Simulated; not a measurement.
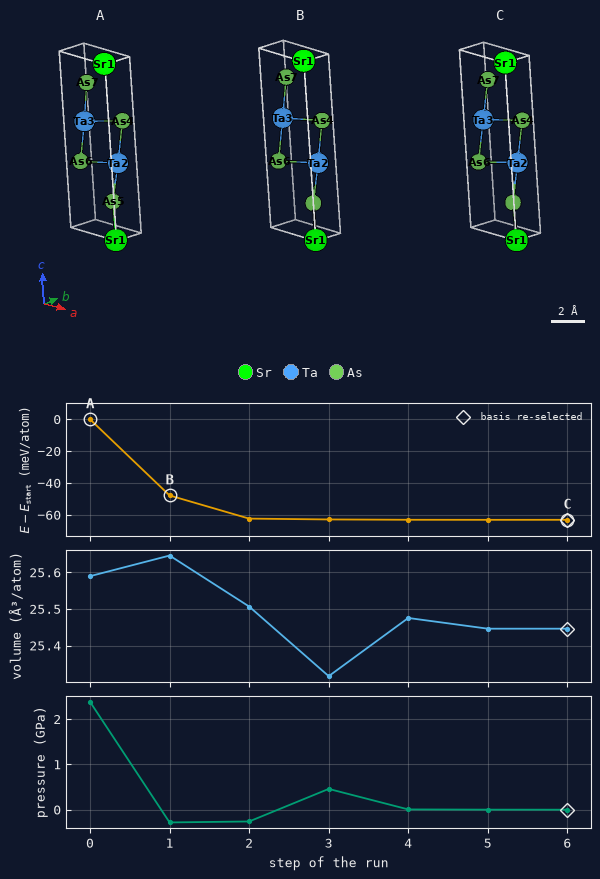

Frames of a relaxation of crystalline SrTa$_{2}$As$_{4}$ (built on the MgIn2Se4-166 type type), marked on the history of the run. A ball-and-stick model of the cell of the calculation, reduced to other axes, seen slightly off an axis. Lengths and directions refer to the drawn axes.

Case: shaken.

Computed with an electronic-structure code, DFT, PBEsol, plane waves, PAW. (plane-wave cutoff 420 eV; k-point mesh 6 × 6 × 6; occupations fermi dirac; smearing width 0.05 eV; no spin polarisation; cell and atoms relaxed; force threshold 0.01 eV/Å; at most 120 steps)

> What happens along the run?

The energy falls by 63.0 meV per atom in 5 accepted moves (6 points after the start). The largest force component goes from 1.6 to 0.0049 eV/Å. The pressure goes from 2.38 to 0.00 GPa. The SCF was repeated once at an unchanged geometry on a basis and grid sized afresh for the cell, which shifted the energy by less than 0.05 meV per atom at most. The atom that moves furthest relative to the cell is As7 (0.15 Å roughly along [1 3 1]). By element the largest moves are As 0.15 Å, Sr 0.13 Å, Ta 0.10 Å. The volume changes by −0.6 %, with a 4.337 → 4.321 Å (−0.4 %), b 4.345 → 4.321 Å (−0.6 %), c 11.201 → 11.296 Å (+0.8 %), α 100.6° → 101.0°, β 90.4° → 90.0°, γ 119.7° → 120.0°. Among the contacts that change: Sr1–As7 3.358 → 3.136 Å, Ta3–As6 2.477 → 2.613 Å, Ta3–As4 2.647 → 2.519 Å, Sr1–As5 3.241 → 3.136 Å. Bond angles that change, for instance: As5–Sr1–As7 98.4° → 92.9°, As5–Sr1–As7 175.1° → 180.0°, As4–Ta3–As4 113.4° → 118.1°. The space group (tolerance 0.01 Å) goes from P1 (No. 1) to R-3m (No. 166). The run took 3.1 min on 4 threads of Arm Neoverse V1, on a shared host, peak memory 1.1 GiB. Energy changes below include the shifts from bases selected anew. From step 0 to 1: As7 moves most (0.20 Å), volume +0.2 %, energy −47.7 meV per atom. From step 1 to 6: As7 moves most (0.09 Å), volume −0.8 %, energy −15.3 meV per atom.
